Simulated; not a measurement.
# H-terminated Si(111) with 3 oxygen atoms in back bonds of a 2×2 cell: bands and core levels, part 2 of 4

Wanted: the XPS lines and the band structure of H-terminated Si(111) with 3 oxygen atoms in back bonds of a 2×2 cell.

DFT, PBE, plane-wave PAW, scalar-relativistic; PAW set soft_1.

So far: The structure; Relaxing the atoms.

## 2. Relaxing the atoms (continued)

The steps of the relaxation:

```tsv
step	energy less that of the first step (eV)	largest force component (eV/Å)
1	0.0000	13.0916
2	-4.4176	7.7759
3	-5.9001	3.5104
4	-6.1544	1.1478
5	-6.2026	0.2460
6	-6.2119	0.1254
7	-6.2138	0.0433
8	-6.2139	0.0086
```

The run keeps the 6 symmetry operations that it works with, so distortions that break them were not tested.

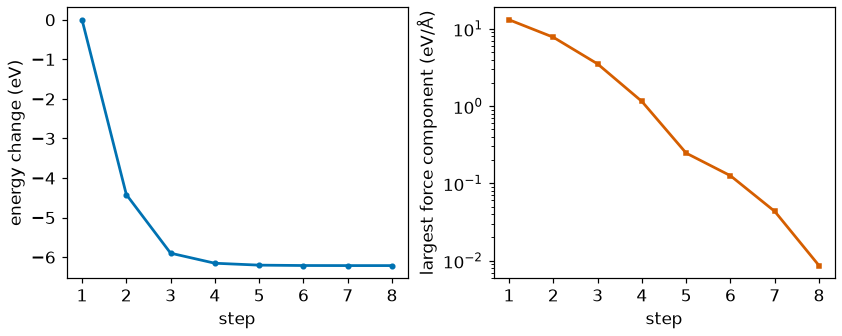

Energy and largest force along the relaxation.

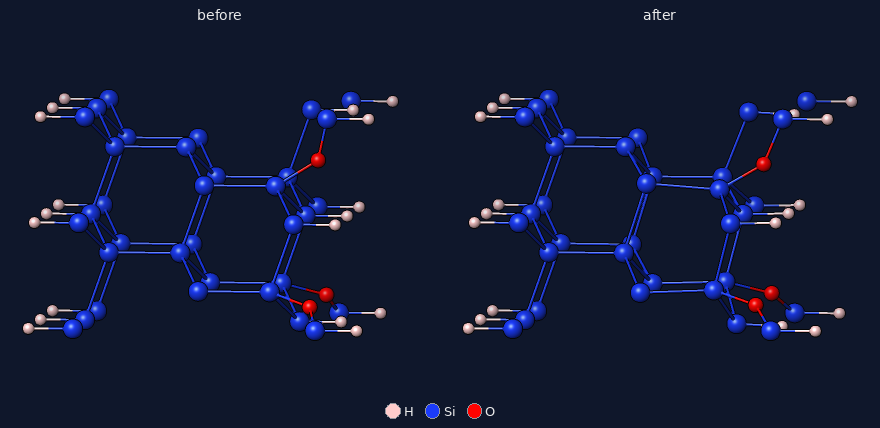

The structure before and after the relaxation, drawn at the same scale.

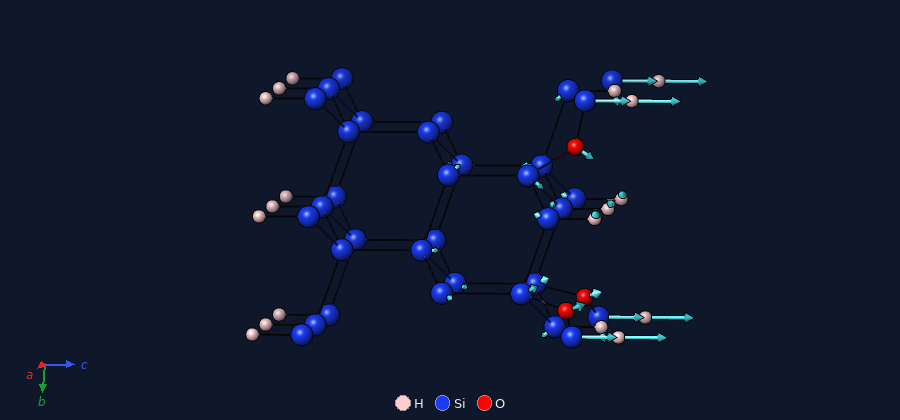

Displacements in the relaxation, exaggerated; the longest in the cell stands for 0.62 Å. Some periodic images of atoms are drawn too.

The atoms that moved most (Å):

```tsv
atom	dx	dy	dz	length
H1	0.000	0.000	0.621	0.621
Si5	0.000	0.000	0.517	0.517
O7	-0.108	-0.063	0.186	0.224
O6	0.000	0.125	0.186	0.224
O8	0.108	-0.063	0.186	0.224
Si13	0.000	0.000	-0.167	0.167
Si12	0.000	0.109	0.126	0.167
Si15	0.095	-0.055	0.126	0.167
```

The relaxed structure:

```cif
data_structure
_symmetry_space_group_name_H-M 'P 1'
_symmetry_Int_Tables_number 1
_cell_length_a 7.6792
_cell_length_b 7.6792
_cell_length_c 24.7838
_cell_angle_alpha 90.000
_cell_angle_beta 90.000
_cell_angle_gamma 60.000
_cell_volume 1265.69
loop_
_atom_site_label
_atom_site_type_symbol
_atom_site_fract_x
_atom_site_fract_y
_atom_site_fract_z
_atom_site_occupancy
H1 H 0.00000 0.00000 0.74262 1
H2 H 0.48890 0.02220 0.68246 1
H3 H 0.02220 0.48890 0.68246 1
H4 H 0.48890 0.48890 0.68246 1
Si5 Si 0.00000 0.00000 0.68315 1
O6 O 0.88845 0.22309 0.65801 1
O7 O 0.88845 0.88845 0.65801 1
O8 O 0.22309 0.88845 0.65801 1
Si9 Si 0.49438 0.01123 0.62206 1
Si10 Si 0.01123 0.49438 0.62206 1
Si11 Si 0.49438 0.49438 0.62206 1
Si12 Si 0.82510 0.34980 0.59941 1
Si13 Si 0.33333 0.33333 0.58761 1
Si14 Si 0.82510 0.82510 0.59941 1
Si15 Si 0.34980 0.82510 0.59941 1
Si16 Si 0.83848 0.32304 0.50246 1
Si17 Si 0.33333 0.33333 0.49483 1
Si18 Si 0.83848 0.83848 0.50246 1
Si19 Si 0.32304 0.83848 0.50246 1
Si20 Si 0.16539 0.16539 0.46706 1
Si21 Si 0.66922 0.16539 0.46706 1
Si22 Si 0.16539 0.66922 0.46706 1
Si23 Si 0.66667 0.66667 0.47263 1
Si24 Si 0.16667 0.16667 0.37298 1
Si25 Si 0.66667 0.16667 0.37298 1
Si26 Si 0.16667 0.66667 0.37298 1
Si27 Si 0.66667 0.66667 0.37298 1
Si28 Si 0.00000 0.00000 0.34135 1
Si29 Si 0.50000 0.00000 0.34135 1
Si30 Si 0.00000 0.50000 0.34135 1
Si31 Si 0.50000 0.50000 0.34135 1
H32 H 0.00000 0.00000 0.28244 1
H33 H 0.50000 0.00000 0.28244 1
H34 H 0.00000 0.50000 0.28244 1
H35 H 0.50000 0.50000 0.28244 1
```

Numbers from this step:

* free energy: -17088.4076 eV
* Fermi energy: 0.06560 eV
* symmetry operations: 6
* gap on the k-mesh: 1.086 eV
* ionisation potential, upper face: 5.024 eV
* upper vacuum level less the lowest empty level (Kohn–Sham affinity): 3.937 eV
* ionisation potential, lower face: 4.772 eV

The relaxation ends 178 meV an atom lower, with a largest force component of 0.0086 eV/Å on the free atoms.

## 3. Layer-resolved bands, DOS and potential

The main run: bands along the zone's path, each state's share in the top and middle regions, the DOS and the planar potential. The cell holds 4 small cells, so the bands are unfolded.

Input file input.yaml:

```yaml
crystal:
  lattice:
    - [7.6791796437, 0.0, 0.0]
    - [3.8395898218, 6.6503646517, 0.0]
    - [0.0, 0.0, 24.7837769138]
  atoms:
    - { symbol: H, position: [0.0, 0.0, 0.7426169217] }
    - { symbol: H, position: [0.488899613, 0.0222007741, 0.6824604002] }
    - { symbol: H, position: [0.0222007741, 0.488899613, 0.6824604002] }
    - { symbol: H, position: [0.488899613, 0.488899613, 0.6824604002] }
    - { symbol: Si, position: [0.0, 0.0, 0.6831533455] }
    - { symbol: O, position: [0.8884546436, 0.2230907127, 0.6580136459] }
    - { symbol: O, position: [0.8884546436, 0.8884546436, 0.6580136459] }
    - { symbol: O, position: [0.2230907127, 0.8884546436, 0.6580136459] }
    - { symbol: Si, position: [0.4943835663, 0.0112328674, 0.6220642371] }
    - { symbol: Si, position: [0.0112328674, 0.4943835663, 0.6220642371] }
    - { symbol: Si, position: [0.4943835663, 0.4943835663, 0.6220642371] }
    - { symbol: Si, position: [0.8251018621, 0.3497962758, 0.5994115712] }
    - { symbol: Si, position: [0.3333333333, 0.3333333333, 0.5876144198] }
    - { symbol: Si, position: [0.8251018621, 0.8251018621, 0.5994115712] }
    - { symbol: Si, position: [0.3497962758, 0.8251018621, 0.5994115712] }
    - { symbol: Si, position: [0.8384821404, 0.3230357192, 0.5024625907] }
    - { symbol: Si, position: [0.3333333333, 0.3333333333, 0.4948328673] }
    - { symbol: Si, position: [0.8384821404, 0.8384821404, 0.5024625907] }
    - { symbol: Si, position: [0.3230357192, 0.8384821404, 0.5024625907] }
    - { symbol: Si, position: [0.1653878972, 0.1653878972, 0.4670611941] }
    - { symbol: Si, position: [0.6692242055, 0.1653878972, 0.4670611941] }
    - { symbol: Si, position: [0.1653878972, 0.6692242055, 0.4670611941] }
    - { symbol: Si, position: [0.6666666667, 0.6666666667, 0.4726341245] }
    - { symbol: Si, position: [0.1666666667, 0.1666666667, 0.37297596] }
    - { symbol: Si, position: [0.6666666667, 0.1666666667, 0.37297596] }
    - { symbol: Si, position: [0.1666666667, 0.6666666667, 0.37297596] }
    - { symbol: Si, position: [0.6666666667, 0.6666666667, 0.37297596] }
    - { symbol: Si, position: [0.0, 0.0, 0.34135233] }
    - { symbol: Si, position: [0.5, 0.0, 0.34135233] }
    - { symbol: Si, position: [0.0, 0.5, 0.34135233] }
    - { symbol: Si, position: [0.5, 0.5, 0.34135233] }
    - { symbol: H, position: [0.0, 0.0, 0.282442826] }
    - { symbol: H, position: [0.5, 0.0, 0.282442826] }
    - { symbol: H, position: [0.0, 0.5, 0.282442826] }
    - { symbol: H, position: [0.5, 0.5, 0.282442826] }
kpoints:
  mp_grid: { grid: [3, 3, 1] }
scf:
  occupations: { method: fermi_dirac, width: 0.02 }
  n_extra_bands: 38
hamiltonian:
  xc: pbe
  pseudopotentials: { kind: paw, paw: { folder: soft_1 } }
output:
  forces: true
  write_potential: true
  volumetric_format: []
  dos:
    projected:
      site_lists:
        adsorbate: [0, 5, 6, 7, 1, 2, 3]
        layer_1: [4, 8, 9, 10]
        layer_2: [11, 12, 13, 14]
        layer_3: [15, 16, 17, 18]
        middle: [19, 20, 21, 22]
        other_layers: [23, 24, 25, 26, 27, 28, 29, 30, 31, 32, 33, 34]
    de: 0.05
    e_range: [-30, 12]
    method: { smearing: { sigma: 0.12, scheme: gaussian } }
  eigenstates:
    kpoints:
      - [0.33333333, -0.33333333, 0.0]
      - [0.25, -0.375, 0.0]
      - [0.16666667, -0.41666667, 0.0]
      - [0.08333333, -0.45833333, 0.0]
      - [0.0, 0.5, 0.0]
      - [-0.08333333, 0.45833333, 0.0]
      # [... 29 more points ...]
      - [0.25, 0.5, 0.0]
      - [0.29166667, -0.41666667, 0.0]
    e_range: [-8.0, 6.0]
    unfold:
      supercell_matrix: [[2, 0, 0], [0, 2, 0], [0, 0, 1]]
      layers:
        axis: 3
        edges: [0.121047, 0.390697, 0.390797, 0.610636, 0.610736, 0.90401]
efield:
  axis: 3
  dipole_correction: true
```

Run with:

```console
> dft run input.yaml --threads 4 --pin off --max-ram 11264MiB --backend cpu --events-out ev --progress --plain --runs-dir out
```

Numbers of over 12 decimals in the logs are rounded to 6 here.

The log of the run:

```text
[...]
Crystal: 35 atoms, lattice volume = 1265.691 Å³
Basis set: ecut = 420 eV, 24701 PW (Γ), exchange–correlation on 108×108×360 points (8 copies of the dense FFT grid, shifted against one another)
Bands: 99, of which v1, the nominal top of the filled ones, is band 61 counted from 1 (60 counted from 0)
Symmetry: 6 space group operations
[...]
k-points: 3 of 9 (time reversal used)
[...]
SCF iter   1: F=—  HF=-17098.532108 eV  |F-HF|=—  |Δ(HF+E_count)|=         —  Δρ=5.41e-2  dr2=3.54e1  ethr=3.10e-3  p=0.000 e·Å  D=4.27e-7 V/Å  ΔV_dip=-0.00 eV  dr2_dipole=2.01e-1  V_vac-E_F(+/−)=6.51/6.51 eV  ⟨swp⟩=9.0  Hψ=1847  notcnv=0  defer=54
[...]
SCF iter  11: F=-17088.407628 eV  HF=-17088.407628 eV  |F-HF|=4.70e-9  |Δ(HF+E_count)|=   2.55e-7  Δρ=1.23e-6  dr2=2.44e-8  ethr=8.20e-11  p=-0.071 e·Å  D=-1.02e-2 V/Å  ΔV_dip=0.25 eV  dr2_dipole=2.55e-11  V_vac-E_F(+/−)=4.47/4.22 eV  ⟨swp⟩=26.7  Hψ=3422  notcnv=0
SCF 1 converged in 11 iterations: F = -17088.407628 eV  dr2 = 2.44e-8
[...]
NSCF: frozen V_eff on 37 k-points
efield: sawtooth ramp at fractional position 0.9625 (kept from the solve that this one continues, or follows in the run), width 0.1000; the density the first Hamiltonian is built on has a dipole p = -0.071 e·Å; the dipole correction subtracts the counter field D = -1.02e-2 V/Å, which shifts the + side's vacuum level by +0.25 eV against the − side's; the planar-averaged density in the ramp window peaks in size at 3.8e-6 e/Å³
[...]
SCF converged after 11 iterations
Free energy (F): -17088.407628 eV
[...]
Internal energy: -17088.407628 eV  (E = F + TS)
E sigma→0 (E₀):  -17088.407628 eV
Fermi energy:    0.062455 eV
Dipole field:    D = -0.010164 V/Å  (p = -0.071092 e·Å, saw-weighted, corrected)
Work function:   Φ+ = 4.4737 eV   Φ− = 4.2218 eV
[...]
--- Forces (eV/Å), atoms counted from 1 ---
  atom   1  H      0.00000000    -0.00000000     0.00610135
  atom   2  H     -0.00000000     0.00284351    -0.00124110
  atom   3  H      0.00246255    -0.00142176    -0.00124110
  atom   4  H     -0.00246255    -0.00142176    -0.00124110
  atom   5  Si    -0.00000000    -0.00000000    -0.00086484
  atom   6  O      0.00000000    -0.00422016    -0.00862184
  atom   7  O      0.00365477     0.00211008    -0.00862184
  atom   8  O     -0.00365477     0.00211008    -0.00862184
  atom   9  Si    -0.00000000     0.00294203     0.00762579
  atom  10  Si     0.00254787    -0.00147101     0.00762579
  atom  11  Si    -0.00254787    -0.00147101     0.00762579
  atom  12  Si    -0.00000000     0.00588808     0.00228515
  atom  13  Si     0.00000000     0.00000000     0.00258428
  atom  14  Si    -0.00509923    -0.00294404     0.00228515
  atom  15  Si     0.00509923    -0.00294404     0.00228515
  atom  16  Si    -0.00000000     0.00064659     0.00145034
  atom  17  Si    -0.00000000    -0.00000000     0.00370532
  atom  18  Si    -0.00055996    -0.00032329     0.00145034
  atom  19  Si     0.00055996    -0.00032329     0.00145034
  atom  20  Si     0.00338151     0.00195232    -0.00267052
  atom  21  Si    -0.00338151     0.00195232    -0.00267052
  atom  22  Si     0.00000000    -0.00390463    -0.00267052
  atom  23  Si     0.00000000     0.00000000     0.00016949
  atom  24  Si    -0.10905540    -0.06296316    -0.29776828
  atom  25  Si     0.10905540    -0.06296316    -0.29776828
  atom  26  Si    -0.00000000     0.12592633    -0.29776828
  atom  27  Si     0.00000000    -0.00000000     0.53539048
  atom  28  Si     0.00000000     0.00000000     0.72589923
  atom  29  Si    -0.00000000     0.08851810     0.90641091
  atom  30  Si     0.07665892    -0.04425905     0.90641091
  atom  31  Si    -0.07665892    -0.04425905     0.90641091
  atom  32  H     -0.00000000     0.00000000    -0.78468706
  atom  33  H      0.00000000    -0.04390436    -0.77023199
  atom  34  H     -0.03802230     0.02195218    -0.77023199
  atom  35  H      0.03802230     0.02195218    -0.77023199
  max |Σ_I F_I| component: 1.36e-5 eV/Å
--- Band table (eV) ---
  k-point 0: bands = [... 57 lower, -0.8478, -0.7870, -0.4875, -0.4875, 0.5989, 0.6822, 0.9121, 0.9121, ... 34 higher]
  k-point 1: bands = [... 57 lower, -1.2624, -1.1853, -1.0821, -0.7955, 0.8208, 1.0648, 1.3522, 1.7707, ... 34 higher]
  k-point 2: bands = [... 57 lower, -1.7485, -1.4818, -1.3015, -1.1494, 1.3424, 1.3964, 1.6923, 2.3131, ... 34 higher]
```

Elapsed: 6.7 min, on 4 threads of Intel Xeon at 2.50GHz (Skylake/Cascade Lake), shared host; peak memory 4.7 GiB; 24 min of CPU time.

Numbers from this step:

* Fermi energy: 0.06245 eV
* zero of energy: valence-band maximum
* share of occupied states in no projected shell: 0.0131 of the occupied states in the window

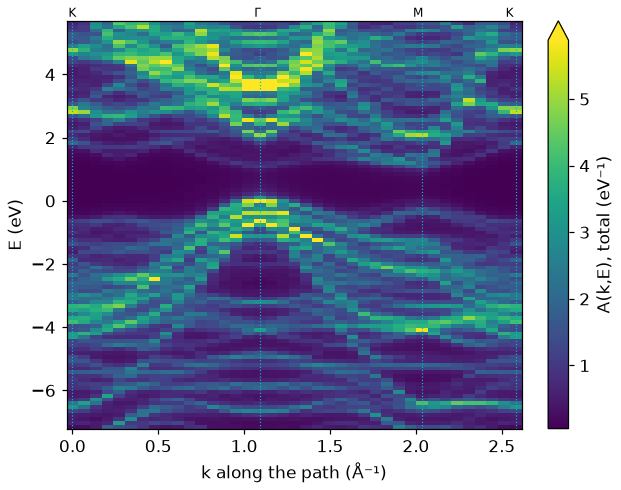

A(k,E), total over k along the path and E. Zero: valence-band maximum.

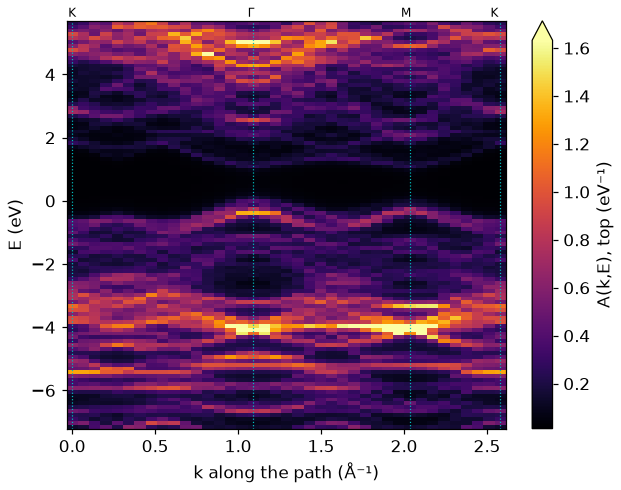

A(k,E), top over k along the path and E. Zero: valence-band maximum.

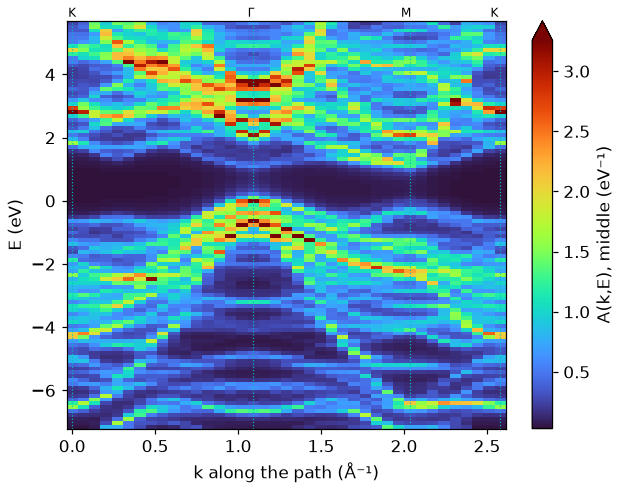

A(k,E), middle over k along the path and E. Zero: valence-band maximum.

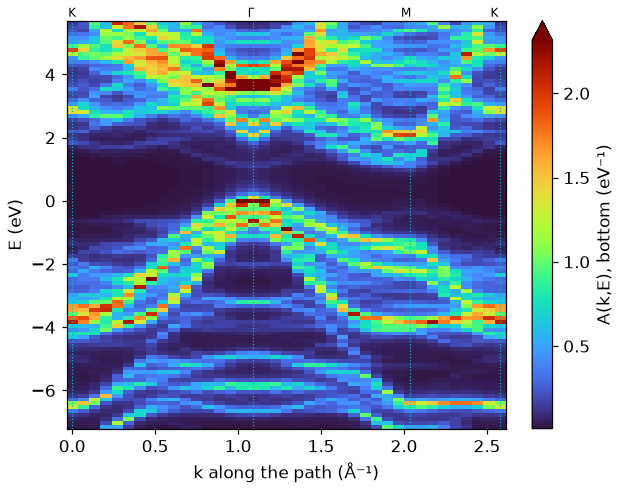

A(k,E), bottom over k along the path and E. Zero: valence-band maximum.

Peaks of A(k,E) at the labelled points: for each region the eleven nearest the zero at most, each over 6 % of that point's highest, less those above the energy where the solved bands run out; weight and spread sum the levels within three half widths or 0.3 eV, so near peaks share levels. Peaks of the spectral function, the first 40 of 132 rows:

```tsv
point	weight on	E (eV)	A (1/eV)	weight near the peak	rms spread of levels (eV)
K	total	-2.77	1.908	1.396	0.189
K	total	-2.57	1.973	1.197	0.185
K	total	-2.35	2.404	1.08	0.177
K	total	-2.09	1.427	1.176	0.222
K	total	-1.85	1.888	0.682	0.114
K	total	-1.33	1.678	0.444	0.043
K	total	-0.99	0.924	0.282	0.136
K	total	-0.67	1.192	0.333	0.064
K	total	1.85	2.174	0.568	0.026
K	total	2.17	1.234	0.457	0.147
K	total	2.85	6.015	1.984	0.054
K	top	-2.79	0.757	0.502	0.181
K	top	-2.59	0.607	0.302	0.133
K	top	-2.17	0.212	0.095	0.185
K	top	-1.83	0.367	0.106	0.091
K	top	-1.33	0.548	0.172	0.058
K	top	-0.99	0.461	0.183	0.151
K	top	-0.81	0.425	0.245	0.142
K	top	-0.67	0.463	0.157	0.075
K	top	1.85	0.296	0.078	0.027
K	top	2.17	0.132	0.064	0.143
K	top	2.85	0.759	0.262	0.06
K	middle	-2.77	0.882	0.68	0.192
K	middle	-2.57	1.054	0.673	0.178
K	middle	-2.35	1.549	0.666	0.173
K	middle	-2.09	0.887	0.766	0.224
K	middle	-1.85	1.187	0.439	0.113
K	middle	-1.33	1.02	0.251	0.029
K	middle	-0.99	0.421	0.092	0.098
K	middle	-0.67	0.677	0.165	0.037
K	middle	1.85	1.636	0.43	0.025
K	middle	2.17	0.858	0.312	0.147
K	middle	2.85	3.592	1.18	0.054
K	bottom	-3.79	2.709	0.867	0.113
K	bottom	-3.39	1.899	0.607	0.062
K	bottom	-3.05	0.699	0.35	0.189
K	bottom	-2.57	0.325	0.222	0.165
K	bottom	-2.35	0.649	0.248	0.163
K	bottom	-2.09	0.353	0.278	0.209
K	bottom	-1.87	0.351	0.137	0.112
```

The DOS has structure finer than the step of the table below, so its rows give means over 2 eV, whole bins alone (the curve runs from -22.6 to 5.17 eV). Peaks (eV: height): total -2.3: 22.0, -1.2: 22.2, 3.0: 24.9, 4.5: 31.7; Si 3p -2.3: 18.4, -1.2: 19.4, 3.0: 14.8, 4.5: 15.9; Si 3s -9.9: 5.87, -9.4: 8.39, -9.1: 10.7, -8.3: 8.73; O 2p -5.9: 2.83, -5.3: 4.20, -4.5: 3.86, -4.0: 7.50; H 1s -3.7: 3.22, -3.0: 2.11, -2.5: 1.76, 4.3: 1.48.

DOS against E, zero at the valence-band maximum; means over each step; values in states/eV/cell:

```tsv
E (eV)	total	Si 3p	Si 3s	O 2p	H 1s	O 2s
-20	2.99	0.452	0.292	0.0275	0.00371	2.19
-18	0	0	0	0	0	0
-16	0	0	0	0	0	0
-14	0	0	0	0	0	0
-12	0.793	0.0848	0.619	0.0637	0.0163	9.0e-4
-10	7.85	1.65	5.03	0.822	0.246	0.0399
-8	6.98	2.03	3.54	0.863	0.454	0.0276
-6	9.25	3.90	2.75	1.57	0.827	0.0753
-4	13.9	7.67	1.16	3.11	1.69	0.0546
-2	15.2	12.6	0.645	0.837	0.819	0.0212
0	4.09	3.38	0.113	0.380	0.0735	0.0284
2	9.91	5.73	2.10	0.179	0.323	0.0541
4	20.9	11.1	2.52	0.107	1.01	0.0929
```

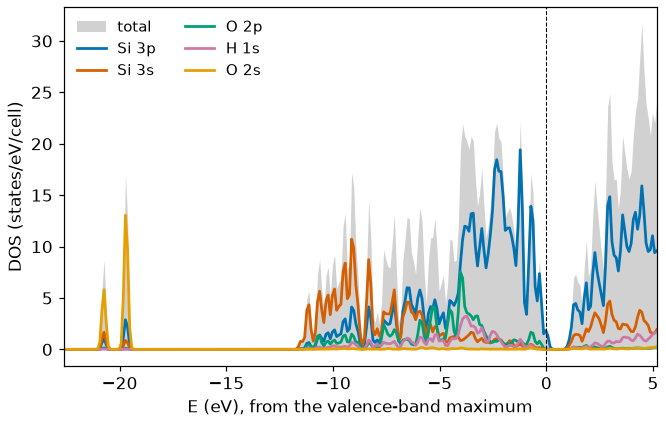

DOS, plotted against E.

Sums over each group's atoms; a table of it gives point samples, which can step over narrow peaks. Table of DOS of the group by E, zero at the valence-band maximum; 7 of 14 lines; values in states/eV:

```tsv
E (eV)	other layers: Si 3p	adsorbate: O 2p	layer 3: Si 3p	middle: Si 3p	other layers: Si 3s	layer 2: Si 3p	layer 1: Si 3p
-22.5	0	0	0	0	0	0	0
-20.0	0	0.00188	3.1e-4	4.3e-5	0	0.0213	0.0342
-17.5	0	0	0	0	0	0	0
-15.0	0	0	0	0	0	0	0
-12.5	0	0	0	0	0	0	0
-10.0	0.694	0.817	0.253	0.328	2.69	0.304	0.153
-7.5	0.308	1.89	0.218	0.357	0.453	1.30	0.450
-5.0	0.593	1.18	0.703	0.460	0.349	0.469	0.762
-2.5	4.87	0.734	3.06	3.76	0.352	1.25	1.47
0.0	0.762	0.0608	0.414	0.297	0.00327	0.0943	0.187
2.5	2.27	0.112	1.11	1.10	0.906	1.03	0.690
5.0	3.58	0.149	1.50	1.65	0.513	1.33	2.08
```

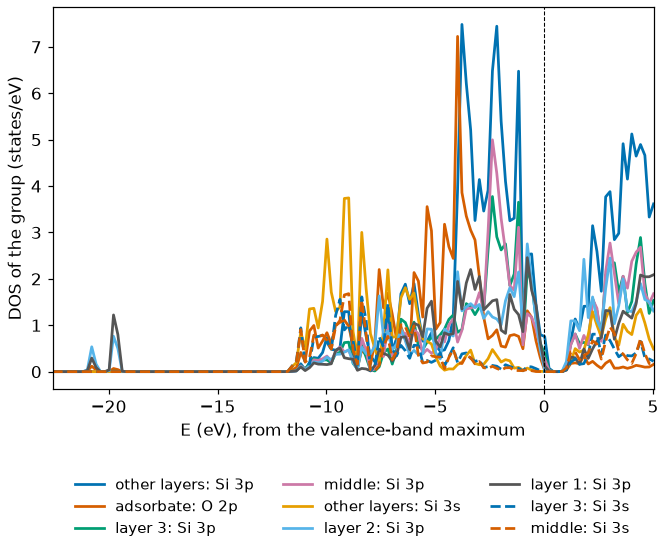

DOS of the group, plotted against E.

(Part 2 of 4 ends here.)

[Logs are printed without paths, hosts, clocks, repeated set-up lines and the standing remarks that a program may print on its own settings, such as how far it seeks lower states.]

[Hosts, paths, dates, database ids (printed as entryN), source tags and the programs' standing remarks are cut or masked in the printed files.]

[Maps of the electrostatic potential energy from the program leave out the sawtooth potential of an applied field or a dipole correction, so their vacuum need not be flat; work functions include it.]
